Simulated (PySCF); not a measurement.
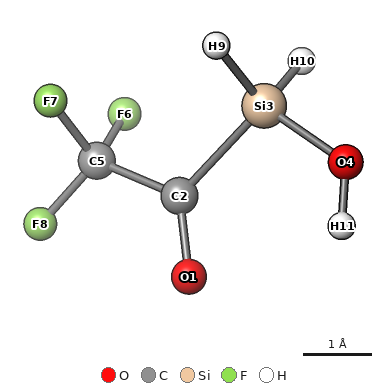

C₂H₃F₃O₂Si, before the relaxation. Style: ball-and-stick. Shown at a tilt.

The start comes from GFN2-xTB. Its atoms were then displaced at random by about 0.01 Å.

Theory: PySCF, PBE0-D3(BJ)/def2-SVP geometry optimisation, gas phase.

```xyz
11

O     0.2044   -1.2697   -1.2028
C    -0.1614   -0.4427   -0.3833
Si    1.0528    0.4653    0.7846
O     2.5627   -0.0876    0.3888
C    -1.6480   -0.0870   -0.2265
F    -1.8326    1.2423   -0.4127
F    -2.0375   -0.3425    1.0409
F    -2.4546   -0.7179   -1.0448
H     0.7213    0.0770    2.1692
H     0.9693    1.8864    0.5059
H     2.6617   -0.7495   -0.2801
```

Where does the relaxation end?

Answer. The largest move after the best rigid fit is that of H11, 0.33 Å. Largest moves by element: H 0.33 Å, F 0.17 Å, O 0.14 Å, Si 0.10 Å, C 0.09 Å. Among the contacts that change: Si3–H10 1.451 → 1.488 Å, C2–Si3 1.914 → 1.944 Å, O4–H11 0.946 → 0.970 Å, C5–F6 1.355 → 1.335 Å. Bond angles that change, for instance: Si3–O4–H11 119.9° → 110.8°, Si3–C2–C5 116.2° → 123.0°, C2–Si3–O4 105.9° → 100.5°. After 8 geometry steps the energy has fallen by 0.136 eV.

Final geometry:

```xyz
11

O     0.2685   -1.1865   -1.1071
C    -0.1569   -0.3830   -0.3135
Si    1.1311    0.5156    0.8316
O     2.5360   -0.1932    0.3215
C    -1.6686   -0.1144   -0.2431
F    -1.8827    1.1945   -0.3953
F    -2.1127   -0.4676    0.9644
F    -2.3471   -0.7724   -1.1620
H     0.8186    0.2294    2.2576
H     1.0893    1.9805    0.5751
H     2.3626   -0.8286   -0.3900
```

After the run, drawn alike:

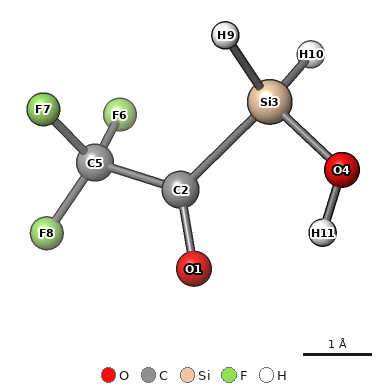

Time and hardware: the PBE0-D3(BJ)/def2-SVP geometry optimisation behind this (11 atoms in its input) took 1.9 min of wall time on one thread of Arm Neoverse N1, with a peak memory of 0.55 GiB. The host was shared with other jobs.
